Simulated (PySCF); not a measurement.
```json
{"atom": "N", "x (Å)": "2.8410", "y (Å)": "1.0350", "z (Å)": "1.1234"}
{"atom": "C", "x (Å)": "2.0306", "y (Å)": "0.7883", "z (Å)": "0.3533"}
{"atom": "C", "x (Å)": "0.9888", "y (Å)": "0.4729", "z (Å)": "-0.5762"}
{"atom": "C", "x (Å)": "0.7109", "y (Å)": "-1.0098", "z (Å)": "-0.5511"}
{"atom": "C", "x (Å)": "-0.4241", "y (Å)": "-1.4636", "z (Å)": "-0.0470"}
{"atom": "C", "x (Å)": "-1.4620", "y (Å)": "-0.5232", "z (Å)": "0.4900"}
{"atom": "Ge", "x (Å)": "-0.7558", "y (Å)": "1.2729", "z (Å)": "0.0252"}
{"atom": "H", "x (Å)": "1.3053", "y (Å)": "0.7993", "z (Å)": "-1.5712"}
{"atom": "H", "x (Å)": "1.4780", "y (Å)": "-1.6674", "z (Å)": "-0.9337"}
{"atom": "H", "x (Å)": "-0.6380", "y (Å)": "-2.5224", "z (Å)": "-0.0052"}
{"atom": "H", "x (Å)": "-2.4387", "y (Å)": "-0.7410", "z (Å)": "0.0556"}
{"atom": "H", "x (Å)": "-1.5585", "y (Å)": "-0.6534", "z (Å)": "1.5700"}
{"atom": "H", "x (Å)": "-0.6114", "y (Å)": "2.2493", "z (Å)": "1.1562"}
{"atom": "H", "x (Å)": "-1.4666", "y (Å)": "1.9628", "z (Å)": "-1.1114"}
```

Geometry: GFN2-xTB.

Level of theory: PySCF, CAM-B3LYP/def2-SVPD, SCF density, gas phase.

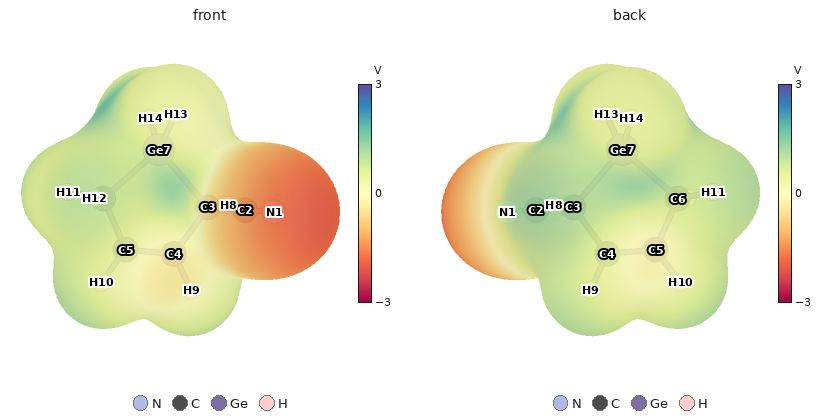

C$_{5}$H$_{7}$GeN. The molecular electrostatic potential painted on the density surface at 0.002 e/bohr³, seen from the front and from behind; red is negative and blue positive.

Which sites attract a positive test charge, and which a negative one?

A positive charge is drawn to the negative regions and a negative charge to the positive ones. The most negative region (about −2.0 V) lies over N1, the most positive (about +1.6 V) over Ge7. N1 is a likely acceptor of a hydrogen bond.

What dipole moment does the calculation give?

Its dipole moment is 4.57 D.

Run time: the TDDFT CAM-B3LYP/def2-SVPD run behind this (14 atoms in its input) took 2.5 min of wall time on one thread of Intel Xeon at 2.5 GHz, with a peak memory of 0.97 GiB. The host was shared, so the time is rough.
